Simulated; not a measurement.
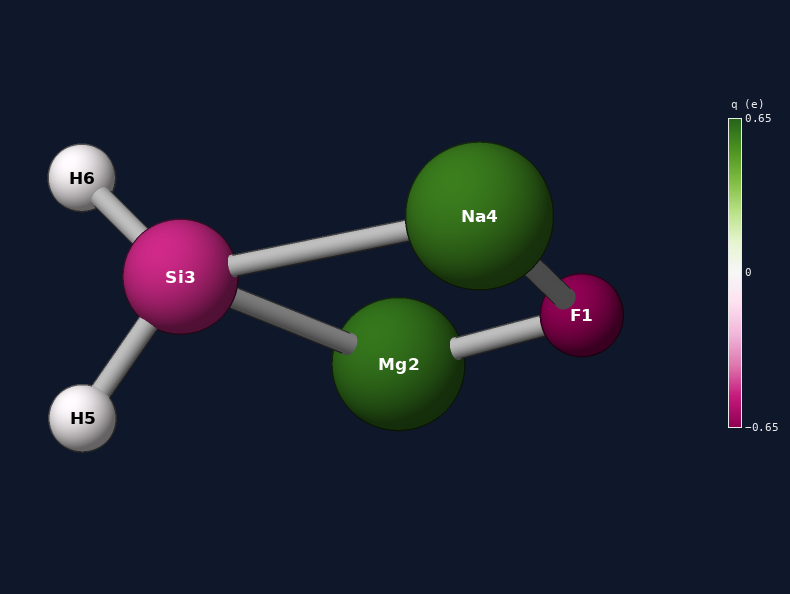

Atoms are coloured by their Mulliken charges. The geometry was computed by an optimisation with PBE0-D4/def2-TZVP. No frequency run is at hand to confirm it as a minimum. Method: RKS PBE0-D4/def2-TZVP.

> Which atom carries the highest charge (most positive or least negative)?

Mg2 (0.61 e).

> And the lowest?

F1 (−0.65 e).

List the Mulliken charges.

```tsv
atom	value (e)
F1	−0.65
Mg2	0.61
Si3	−0.50
Na4	0.59
H5	−0.02
H6	−0.02
```

Mulliken values depend strongly on the basis set and can even reverse the polarity of a bond.

The PBE0-D4/def2-TZVP relaxation behind this (6 atoms in its input) needed 33 s of wall time on 2 threads of Arm Neoverse V2. The host was shared, and the program was a development build.
